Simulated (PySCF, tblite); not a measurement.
# C3H5FO2: Lewis adducts, part 2 of 3

tblite 0.8.0 and PySCF 2.14.0. Atoms count from 0.

## 11. Geometry optimisation with GFN2-xTB

This step treats C3H6FO2−, `[O-][C@H](O)CCF`.

What the job is given:

```
{"job": {"kind": "relax", "xc": "GFN2-xTB", "basis": "xTB"}, "charge": -1, "multiplicity": 1}
O      1.308600     0.345900    -1.288000
C      1.086100     0.197700    -0.128200
O      2.092500     0.238800     0.809700
C     -0.241000    -0.082600     0.497200
C     -1.349900    -0.165100    -0.497500
F     -2.550400    -0.426400     0.125200
H      2.901300     0.440200     0.324000
H     -0.436400     0.689000     1.275400
H     -0.159900    -1.052500     1.073600
H     -1.175100    -0.961800    -1.239900
H     -1.453800     0.788300    -1.056600
H      1.076300     1.284800    -0.112200
```

Output:

```text
step      E/eV     max force
  0    -609.28974   15.866
  1    -611.71217    5.851
  2    -612.42482    3.126
  3    -612.93331    1.355
  4    -613.00916    1.127
  5    -613.11689    0.546
  6    -613.13180    0.444
  7    -613.15122    0.376
  8    -613.16421    0.502
  9    -613.18722    0.567
 10    -613.19909    0.356
 11    -613.20708    0.252
 12    -613.21158    0.214
 13    -613.21569    0.218
 14    -613.22032    0.191
 15    -613.22476    0.207
 16    -613.22929    0.211
 17    -613.23455    0.215
 18    -613.24164    0.263
 19    -613.25033    0.277
 20    -613.25902    0.273
 21    -613.24365    1.353
 22    -613.26957    0.258
 23    -613.27279    0.171
 24    -613.27890    0.373
 25    -613.28111    0.203
 26    -613.28510    0.120
 27    -613.28817    0.101
 28    -613.29011    0.143
 29    -613.29162    0.107
 30    -613.29334    0.200
 31    -613.29457    0.123
 32    -613.29558    0.094
 33    -613.29691    0.125
 34    -613.29762    0.087
 35    -613.29883    0.087
 36    -613.29997    0.104
 37    -613.30103    0.093
 38    -613.30165    0.147
 39    -613.30230    0.118
 40    -613.30295    0.096
 41    -613.30412    0.066
 42    -613.30466    0.060
 43    -613.30534    0.057
 44    -613.30575    0.052
 45    -613.30624    0.050
 46    -613.30670    0.097
 47    -613.30710    0.063
 48    -613.30752    0.057
 49    -613.30796    0.080
 50    -613.30829    0.080
 51    -613.30859    0.059
 52    -613.30875    0.042
 53    -613.30892    0.039
 54    -613.30917    0.050
 55    -613.30946    0.062
 56    -613.30968    0.045
 57    -613.30979    0.029
 58    -613.30986    0.025
 59    -613.30996    0.031
 60    -613.31010    0.045
 61    -613.31026    0.038
 62    -613.31037    0.022
 63    -613.31043    0.017
 64    -613.31049    0.028
 65    -613.31056    0.033
 66    -613.31063    0.029
 67    -613.31070    0.027
 68    -613.31077    0.028
 69    -613.31087    0.034
 70    -613.31100    0.041
 71    -613.31113    0.028
 72    -613.31121    0.020
 73    -613.31125    0.013
 74    -613.31127    0.014
 75    -613.31129    0.012
 76    -613.31130    0.007
```

Along the way: (not every step is listed)

```csv
step,energy from step 0 (eV),largest force (eV/Å)
0,0.0000,15.8656
1,-2.4224,5.8506
2,-3.1351,3.1264
3,-3.6436,1.3554
4,-3.7194,1.1274
5,-3.8271,0.5459
6,-3.8421,0.4437
7,-3.8615,0.3756
8,-3.8745,0.5022
14,-3.9306,0.1911
20,-3.9693,0.2731
26,-3.9954,0.1196
32,-4.0058,0.0937
38,-4.0119,0.1474
44,-4.0160,0.0516
50,-4.0186,0.0801
56,-4.0199,0.0451
62,-4.0206,0.0225
68,-4.0210,0.0284
71,-4.0214,0.0282
72,-4.0215,0.0203
73,-4.0215,0.0131
74,-4.0215,0.0138
75,-4.0215,0.0121
76,-4.0216,0.0073
```

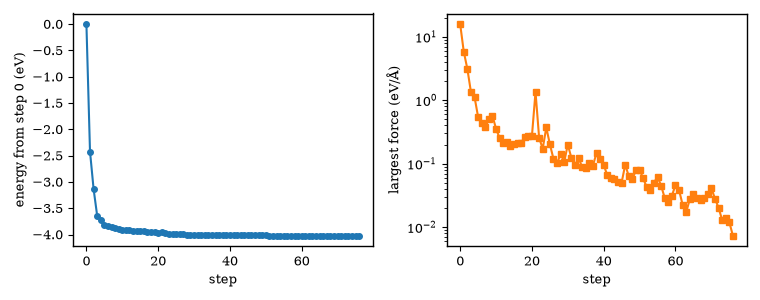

Energy and force, step by step.

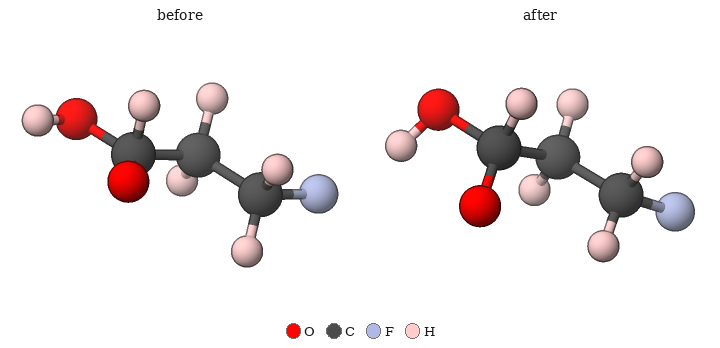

The geometry before (left) and after (right).

Close pairs (by a distance rule), those that changed most:

```csv
bond,before (Å),after (Å),change (Å)
C1–O2,1.376,1.489,+0.113
C1–C3,1.494,1.594,+0.100
O0–C1,1.190,1.275,+0.085
C1–H11,1.087,1.143,+0.055
C3–H8,1.131,1.091,-0.040
C4–F5,1.377,1.401,+0.024
C3–H7,1.113,1.091,-0.022
C4–H10,1.110,1.095,-0.015
```

The final coordinates are the input of the step that follows.

## 12. Infrared spectrum with GFN2-xTB

What the job is given:

```
{"job": {"kind": "ir", "xc": "GFN2-xTB", "basis": "xTB"}, "charge": -1, "multiplicity": 1}
O      1.404840    -0.126676    -1.272000
C      1.070872     0.513766    -0.221156
O      2.131399     0.538255     0.824236
C     -0.209094    -0.055629     0.539165
C     -1.329444    -0.101082    -0.460314
F     -2.499959    -0.680199     0.048322
H      2.743456    -0.137389     0.511590
H     -0.447805     0.579513     1.393701
H      0.022936    -1.062974     0.888322
H     -1.028010    -0.701834    -1.321773
H     -1.615753     0.903256    -0.788242
H      0.854963     1.627409    -0.359132
```

Output:

```text
mode    cm-1     km/mol
  1      78.2      1.42
  2     108.4     10.87
  3     161.5     11.74
  4     233.3     97.61
  5     328.0      0.98
  6     396.0     20.78
  7     496.5     13.65
  8     551.1     15.02
  9     791.8    398.84
 10     801.4      9.71
 11     852.2     69.45
 12     953.7    131.15
 13    1017.9     60.77
 14    1095.3     28.96
 15    1115.5      6.28
 16    1151.1     13.99
 17    1204.0      1.57
 18    1244.0      2.16
 19    1286.4    111.62
 20    1307.9     17.62
 21    1333.8     55.20
 22    1409.7    509.35
 23    1451.8      1.15
 24    1482.7      0.80
 25    2323.6    490.99
 26    2940.7     47.21
 27    2963.3     49.34
 28    2974.6     79.69
 29    2983.7     76.53
 30    3557.1      6.08
ZPE 230.850  H(298)-E 251.787  G(298)-E 149.522 kJ/mol  S 343.00 J/(mol K)
```

The strongest bands and the atoms that carry them (share of the mass-weighted mode):

```csv
cm⁻¹,km/mol,atoms
233,97.6,H6 90 %
792,398.8,"C1 62 %, O2 23 %"
954,131.2,"C4 55 %, F5 34 %"
1286,111.6,H11 76 %
1410,509.4,"C1 48 %, H11 21 %, O0 15 %"
2324,491.0,H11 95 %
2975,79.7,"H9 69 %, H7 21 %"
2984,76.5,H8 88 %
```

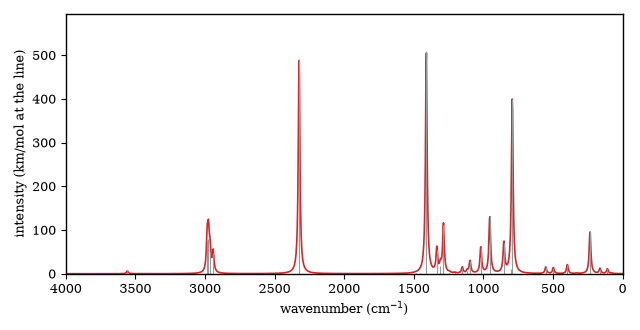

The infrared spectrum from these modes, unscaled. Lines are broadened to a width of 14 cm⁻¹ (Lorentzian).

## 13. Optimising the geometry at PBE0-D3(BJ)/ma-def2-SVP

This step treats C₃H₆FO₂−, `[O-][C@H](O)CCF`.

Settings changed since step 12:

```diff
@@ -1,2 +1,2 @@
-{"job": {"kind": "ir", "xc": "GFN2-xTB", "basis": "xTB"}, "charge": -1, "multiplicity": 1}
+{"job": {"xc": "PBE0", "basis": "ma-def2-SVP", "d3": "d3bj", "grid": 1, "kind": "geom"}, "charge": -1, "multiplicity": 1}
 O      1.404840    -0.126676    -1.272000
```

Output:

```text
step   0  E = -367.59340539  max force = 0.024101
step   1  E = -367.59530467  max force = 0.005290
step   2  E = -367.59546015  max force = 0.002686
step   3  E = -367.59558826  max force = 0.001052
step   4  E = -367.59558596  max force = 0.000570
step   5  E = -367.59558600  max force = 0.000662
step   6  E = -367.59558890  max force = 0.000279
optimisation converged
```

Wall time 42 s (1 thread of Arm Neoverse V1, shared host).

Along the way:

```csv
step,energy from step 0 (eV),largest force component (eV/Å)
0,0.0000,1.2393
1,-0.0517,0.2720
2,-0.0559,0.1381
3,-0.0594,0.0541
4,-0.0593,0.0293
5,-0.0593,0.0340
6,-0.0594,0.0143
```

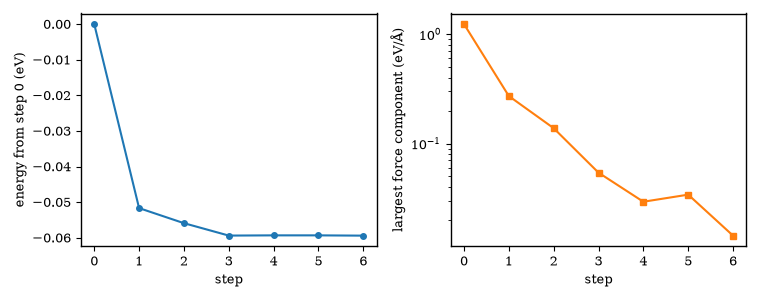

Energy and force, step by step.

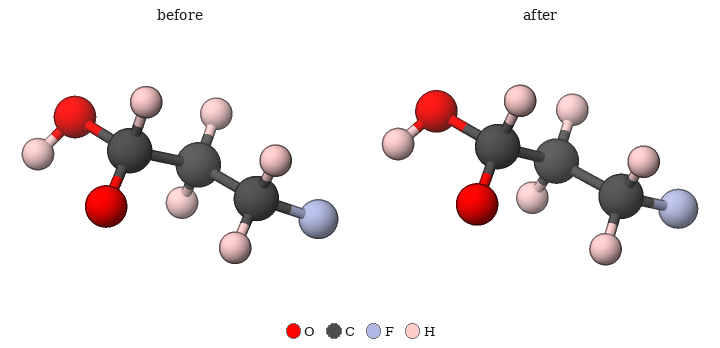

Before and after, at one scale.

Close pairs (by a distance rule), those that changed most:

```csv
bond,before (Å),after (Å),change (Å)
C1–C3,1.594,1.554,-0.040
O0–C1,1.275,1.303,+0.028
C3–H7,1.091,1.105,+0.014
C3–H8,1.091,1.103,+0.012
C1–O2,1.489,1.478,-0.011
C4–H10,1.095,1.104,+0.010
C4–F5,1.401,1.411,+0.009
C4–H9,1.093,1.100,+0.007
```

The next job starts from the end point, and lists it.

```csv
at the end point,value
point group (found at 0.08 Å tolerance),C1
"rotational constants (GHz, main isotopes)","8.713, 1.729, 1.518"
```

## 14. Harmonic vibrations (C3H6FO2−): PBE0-D3(BJ)/ma-def2-SVP

What the job is given:

```
{"job": {"xc": "PBE0", "basis": "ma-def2-SVP", "d3": "d3bj", "grid": 2, "kind": "hessian"}, "charge": -1, "multiplicity": 1}
O      1.264344    -0.075189    -1.409810
C      0.990377     0.575758    -0.314539
O      2.171584     0.713110     0.563098
C     -0.110321    -0.082758     0.563124
C     -1.355603    -0.244581    -0.256478
F     -2.423514    -0.789782     0.486823
H      2.815726     0.256631     0.006642
H     -0.312122     0.532311     1.458478
H      0.264693    -1.067666     0.889081
H     -1.163983    -0.912092    -1.109257
H     -1.708140     0.728555    -0.641668
H      0.659089     1.655183    -0.469891
```

Output:

```text
coarse grid: 10240 points
cycle   1  E = -367.3013428905  dE =  5.881e-01  |g| = 1.053e+00  |ddm| = 3.616e+00
cycle   2  E = -364.9248996726  dE =  2.376e+00  |g| = 2.898e+00  |ddm| = 1.388e+02
cycle   3  E = -367.4430488353  dE = -2.518e+00  |g| = 6.403e-01  |ddm| = 1.386e+02
cycle   4  E = -367.5259147329  dE = -8.287e-02  |g| = 1.817e-01  |ddm| = 1.147e+00
cycle   5  E = -367.5313386118  dE = -5.424e-03  |g| = 7.000e-02  |ddm| = 3.629e-01
cycle   6  E = -367.5322713602  dE = -9.327e-04  |g| = 2.174e-02  |ddm| = 1.128e-01
cycle   7  E = -367.5323599297  dE = -8.857e-05  |g| = 5.758e-03  |ddm| = 4.088e-02
cycle   8  E = -367.5323657271  dE = -5.797e-06  |g| = 2.024e-03  |ddm| = 1.051e-02
final grid: 99880 points
cycle   9  E = -367.5955473964  dE = -1.591e-05  |g| = 1.284e-02  |ddm| = 6.113e-02
cycle  10  E = -367.5954949520  dE =  5.244e-05  |g| = 2.104e-02  |ddm| = 4.217e-02
cycle  11  E = -367.5955791046  dE = -8.415e-05  |g| = 1.811e-03  |ddm| = 3.118e-02
cycle  12  E = -367.5955797818  dE = -6.772e-07  |g| = 3.391e-04  |ddm| = 3.411e-03
cycle  13  E = -367.5955797997  dE = -1.786e-08  |g| = 1.485e-04  |ddm| = 6.754e-04
cycle  14  E = -367.5955798042  dE = -4.540e-09  |g| = 1.936e-05  |ddm| = 2.133e-04
cycle  15  E = -367.5955798043  dE = -7.162e-11  |g| = 9.754e-06  |ddm| = 7.196e-05
converged SCF energy = -367.5955798043

mode    cm-1
  1     104.0
  2     129.9
  3     181.0
  4     257.3
  5     345.5
  6     413.8
  7     510.7
  8     576.2
  9     804.9
 10     864.5
 11     906.4
 12    1003.6
 13    1084.6
 14    1118.7
 15    1153.3
 16    1195.7
 17    1229.7
 18    1269.7
 19    1304.3
 20    1323.1
 21    1371.7
 22    1449.8
 23    1455.8
 24    1480.4
 25    2633.4
 26    3040.4
 27    3055.9
 28    3109.2
 29    3151.8
 30    3837.2
ZPE 241.422  H(298)-E 261.616  G(298)-E 160.862 kJ/mol  S 337.93 J/(mol K)
```

Run time: 5.2 min. Hardware: 1 thread of Arm Neoverse V1, shared host; peak memory 1.9 GiB.

Zero-point energy 241.42 kJ/mol (xTB gave 230.85).

## 15. Single point (C3H6FO2−): wB97X-D3(BJ)/ma-def2-TZVP

Geometry: PBE0-D3(BJ)/ma-def2-SVP.

Settings changed since step 14:

```diff
@@ -1,2 +1,2 @@
-{"job": {"xc": "PBE0", "basis": "ma-def2-SVP", "d3": "d3bj", "grid": 2, "kind": "hessian"}, "charge": -1, "multiplicity": 1}
+{"job": {"kind": "sp", "xc": "wB97X", "basis": "ma-def2-TZVP", "d3": "d3bj", "grid": 2}, "charge": -1, "multiplicity": 1}
 O      1.264344    -0.075189    -1.409810
```

Output:

```text
coarse grid: 10240 points
cycle   1  E = -368.2229275650  dE =  7.417e-01  |g| = 1.178e+00  |ddm| = 2.388e+00
cycle   2  E = -368.0829395911  dE =  1.400e-01  |g| = 1.532e+00  |ddm| = 4.940e+00
cycle   3  E = -368.4835354990  dE = -4.006e-01  |g| = 1.498e-01  |ddm| = 3.884e+00
cycle   4  E = -368.4866584602  dE = -3.123e-03  |g| = 7.859e-02  |ddm| = 2.111e-01
cycle   5  E = -368.4877222092  dE = -1.064e-03  |g| = 1.312e-02  |ddm| = 1.138e-01
cycle   6  E = -368.4877631348  dE = -4.093e-05  |g| = 3.856e-03  |ddm| = 3.577e-02
cycle   7  E = -368.4877679610  dE = -4.826e-06  |g| = 8.952e-04  |ddm| = 1.556e-02
final grid: 99880 points
cycle   8  E = -368.4886508929  dE = -6.271e-05  |g| = 6.877e-03  |ddm| = 4.859e-02
cycle   9  E = -368.4886504260  dE =  4.669e-07  |g| = 7.096e-03  |ddm| = 1.325e-02
cycle  10  E = -368.4886580626  dE = -7.637e-06  |g| = 5.937e-04  |ddm| = 5.487e-03
cycle  11  E = -368.4886581251  dE = -6.257e-08  |g| = 3.238e-04  |ddm| = 1.959e-03
cycle  12  E = -368.4886581470  dE = -2.185e-08  |g| = 9.992e-05  |ddm| = 5.701e-04
cycle  13  E = -368.4886581495  dE = -2.523e-09  |g| = 3.104e-05  |ddm| = 3.831e-04
converged SCF energy = -368.4886581495
```

Wall time 12 s (1 thread of Arm Neoverse V1, shared host).

## 16. Single point (C3H6FO2−): wB97X-D3(BJ)/ma-def2-TZVP in benzonitrile

Geometry: PBE0-D3(BJ)/ma-def2-SVP.

Settings changed since step 15:

```diff
@@ -1,2 +1,2 @@
-{"job": {"kind": "sp", "xc": "wB97X", "basis": "ma-def2-TZVP", "d3": "d3bj", "grid": 2}, "charge": -1, "multiplicity": 1}
+{"job": {"kind": "sp", "xc": "wB97X", "basis": "ma-def2-TZVP", "d3": "d3bj", "grid": 2, "solvent": "benzonitrile"}, "charge": -1, "multiplicity": 1}
 O      1.264344    -0.075189    -1.409810
```

Output:

```text
final grid: 99880 points
cycle   1  E = -368.5835705306  dE = -2.473e-03  |g| = 3.707e-02  |ddm| = 7.269e-01
cycle   2  E = -368.5837616001  dE = -1.911e-04  |g| = 3.857e-02  |ddm| = 1.763e-01
cycle   3  E = -368.5840165363  dE = -2.549e-04  |g| = 5.812e-03  |ddm| = 4.478e-02
cycle   4  E = -368.5840374497  dE = -2.091e-05  |g| = 3.376e-03  |ddm| = 4.634e-02
cycle   5  E = -368.5840414090  dE = -3.959e-06  |g| = 7.857e-04  |ddm| = 1.443e-02
cycle   6  E = -368.5840417181  dE = -3.091e-07  |g| = 3.585e-04  |ddm| = 3.030e-03
cycle   7  E = -368.5840417834  dE = -6.537e-08  |g| = 1.100e-04  |ddm| = 1.371e-03
cycle   8  E = -368.5840417948  dE = -1.131e-08  |g| = 2.450e-05  |ddm| = 7.258e-04
cycle   9  E = -368.5840417955  dE = -6.968e-10  |g| = 1.173e-05  |ddm| = 1.477e-04
converged SCF energy = -368.5840417955
```

It took 13 s on 1 thread of Arm Neoverse V1, shared host; peak memory 1.3 GiB.

## 17. Single point (C₃H₅FO₂): wB97X-D3(BJ)/ma-def2-TZVP in benzonitrile

Geometry: PBE0-D3(BJ)/ma-def2-SVP.

What the job is given:

```
{"job": {"kind": "sp", "xc": "wB97X", "basis": "ma-def2-TZVP", "d3": "d3bj", "grid": 2, "solvent": "benzonitrile"}, "charge": 0, "multiplicity": 1}
O      1.292351     0.351990    -1.282736
C      1.096823     0.189081    -0.105168
O      2.075076     0.246396     0.806530
C     -0.238556    -0.097263     0.517827
C     -1.346639    -0.161217    -0.508807
F     -2.539408    -0.424632     0.133985
H      2.900878     0.434413     0.335040
H     -0.447896     0.679987     1.270402
H     -0.168869    -1.045615     1.074784
H     -1.165706    -0.959099    -1.245250
H     -1.446848     0.792253    -1.049776
```

Output:

```text
final grid: 94504 points
cycle   1  E = -367.8922336773  dE = -9.611e-04  |g| = 2.926e-02  |ddm| = 3.005e-01
cycle   2  E = -367.8922563338  dE = -2.266e-05  |g| = 3.267e-02  |ddm| = 7.231e-02
cycle   3  E = -367.8924283807  dE = -1.720e-04  |g| = 3.970e-03  |ddm| = 1.980e-02
cycle   4  E = -367.8924346823  dE = -6.302e-06  |g| = 2.057e-03  |ddm| = 1.554e-02
cycle   5  E = -367.8924357072  dE = -1.025e-06  |g| = 6.110e-04  |ddm| = 3.946e-03
cycle   6  E = -367.8924358081  dE = -1.009e-07  |g| = 1.222e-04  |ddm| = 8.358e-04
cycle   7  E = -367.8924358174  dE = -9.308e-09  |g| = 5.873e-05  |ddm| = 5.406e-04
converged SCF energy = -367.8924358174
```

Run time: 9.4 s. Hardware: 1 thread of Arm Neoverse V1, shared host; peak memory 1.2 GiB.

## 18. Single point (H−): wB97X-D3(BJ)/aug-cc-pVQZ in benzonitrile

Geometry: atom.

What the job is given:

```
{"job": {"kind": "sp", "xc": "wB97X", "basis": "aug-cc-pVQZ", "d3": "d3bj", "grid": 2, "solvent": "benzonitrile"}, "charge": -1, "multiplicity": 1}
H      0.000000     0.000000     0.000000
```

Output:

```text
final grid: 5376 points
cycle   1  E = -0.6576847713  dE = -2.428e-02  |g| = 6.371e-02  |ddm| = 5.340e-01
cycle   2  E = -0.6613275535  dE = -3.643e-03  |g| = 2.296e-02  |ddm| = 2.402e-01
cycle   3  E = -0.6620484701  dE = -7.209e-04  |g| = 2.187e-03  |ddm| = 1.382e-01
cycle   4  E = -0.6620569815  dE = -8.511e-06  |g| = 1.041e-04  |ddm| = 1.565e-02
cycle   5  E = -0.6620569855  dE = -3.985e-09  |g| = 1.334e-05  |ddm| = 4.260e-04
converged SCF energy = -0.6620569855
```

Run time: 0.06 s. Hardware: 1 thread of Arm Neoverse V1, shared host.

## 19. Relaxing the molecule with GFN2-xTB

This step treats C4H8FO2−, `C[C@]([O-])(O)CCF`.

What the job is given:

```
{"job": {"kind": "relax", "xc": "GFN2-xTB", "basis": "xTB"}, "charge": -1, "multiplicity": 1}
O      1.308600     0.345900    -1.288000
C      1.086100     0.197700    -0.128200
O      2.092500     0.238800     0.809700
C     -0.241000    -0.082600     0.497200
C     -1.349900    -0.165100    -0.497500
F     -2.550400    -0.426400     0.125200
H      2.901300     0.440200     0.324000
H     -0.436400     0.689000     1.275400
H     -0.159900    -1.052500     1.073600
H     -1.175100    -0.961800    -1.239900
H     -1.453800     0.788300    -1.056600
C      1.684500    -1.218200    -0.287300
H      2.781400    -1.186000    -0.104000
H      1.246500    -1.923300     0.430200
H      1.489800    -1.565400    -1.316900
```

Output:

```text
step      E/eV     max force
  0    -693.64445   15.605
  1    -697.14131    6.181
  2    -698.10867    3.315
  3    -698.62036    1.575
  4    -698.84346    1.933
  5    -699.05662    1.557
  6    -699.18470    0.649
  7    -699.23007    0.601
  8    -699.25900    0.541
  9    -699.27983    0.488
 10    -699.29375    0.312
 11    -699.30600    0.287
 12    -699.32076    0.360
 13    -699.33647    0.425
 14    -699.34989    0.336
 15    -699.35984    0.246
 16    -699.36707    0.232
 17    -699.37495    0.243
 18    -699.38450    0.315
 19    -699.39332    0.232
 20    -699.39731    0.624
 21    -699.40691    0.332
 22    -699.41370    0.315
 23    -699.42446    0.368
 24    -699.42801    0.193
 25    -699.43290    0.155
 26    -699.43938    0.384
 27    -699.44276    0.243
 28    -699.44768    0.176
 29    -699.45426    0.265
 30    -699.45707    0.205
 31    -699.46048    0.172
 32    -699.46540    0.173
 33    -699.46803    0.144
 34    -699.47236    0.188
 35    -699.47541    0.165
 36    -699.47791    0.137
 37    -699.48031    0.120
 38    -699.48187    0.085
 39    -699.48319    0.088
 40    -699.48428    0.094
 41    -699.48527    0.091
 42    -699.48610    0.080
 43    -699.48698    0.090
 44    -699.48796    0.104
 45    -699.48898    0.088
 46    -699.48979    0.097
 47    -699.49068    0.101
 48    -699.49193    0.119
 49    -699.49363    0.130
 50    -699.49534    0.090
 51    -699.49675    0.097
 52    -699.49779    0.099
 53    -699.49892    0.129
 54    -699.49996    0.089
 55    -699.50091    0.086
 56    -699.50126    0.095
 57    -699.50191    0.094
 58    -699.50237    0.081
 59    -699.50279    0.068
 60    -699.50310    0.055
 61    -699.50347    0.063
 62    -699.50390    0.061
 63    -699.50433    0.054
 64    -699.50471    0.044
 65    -699.50505    0.049
 66    -699.50545    0.050
 67    -699.50585    0.044
 68    -699.50609    0.031
 69    -699.50620    0.020
 70    -699.50626    0.018
 71    -699.50634    0.021
 72    -699.50642    0.024
 73    -699.50648    0.019
 74    -699.50653    0.015
 75    -699.50657    0.016
 76    -699.50664    0.024
 77    -699.50672    0.025
 78    -699.50680    0.026
 79    -699.50685    0.019
 80    -699.50689    0.020
 81    -699.50694    0.019
 82    -699.50700    0.018
 83    -699.50705    0.030
 84    -699.50710    0.019
 85    -699.50713    0.017
 86    -699.50715    0.007
```

Relaxation path: (not every step is listed)

```csv
step,energy from step 0 (eV),largest force (eV/Å)
0,0.0000,15.6047
1,-3.4969,6.1810
2,-4.4642,3.3148
3,-4.9759,1.5751
4,-5.1990,1.9325
5,-5.4122,1.5567
6,-5.5403,0.6494
7,-5.5856,0.6014
8,-5.6146,0.5410
15,-5.7154,0.2463
22,-5.7692,0.3149
29,-5.8098,0.2654
36,-5.8335,0.1368
43,-5.8425,0.0900
50,-5.8509,0.0904
57,-5.8575,0.0935
64,-5.8603,0.0437
71,-5.8619,0.0211
78,-5.8623,0.0259
81,-5.8625,0.0185
82,-5.8625,0.0185
83,-5.8626,0.0300
84,-5.8627,0.0185
85,-5.8627,0.0173
86,-5.8627,0.0075
```

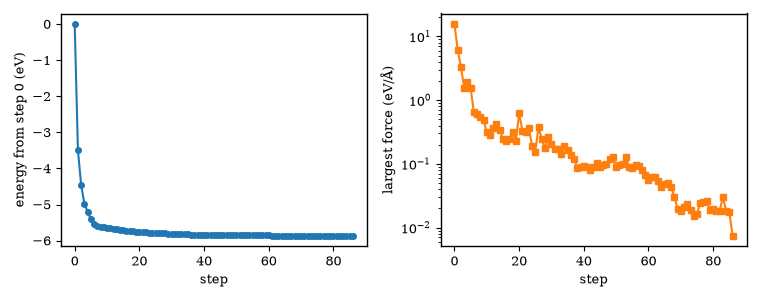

Energy and force, step by step.

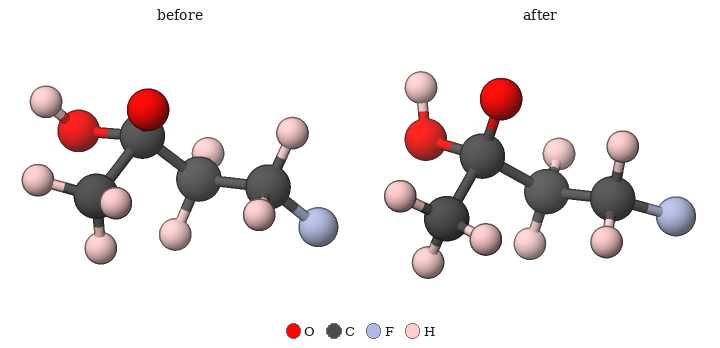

Before and after, at one scale.

Close pairs (by a distance rule), those that changed most:

```csv
bond,before (Å),after (Å),change (Å)
C1–O2,1.376,1.503,+0.127
C1–C3,1.494,1.598,+0.105
O0–C1,1.190,1.281,+0.091
C3–H8,1.131,1.091,-0.040
C11–H12,1.113,1.088,-0.025
C4–F5,1.377,1.401,+0.024
C3–H7,1.113,1.091,-0.022
C1–C11,1.545,1.567,+0.022
```

The end geometry stands in the next job.

(Continued in part 3 of 3.)
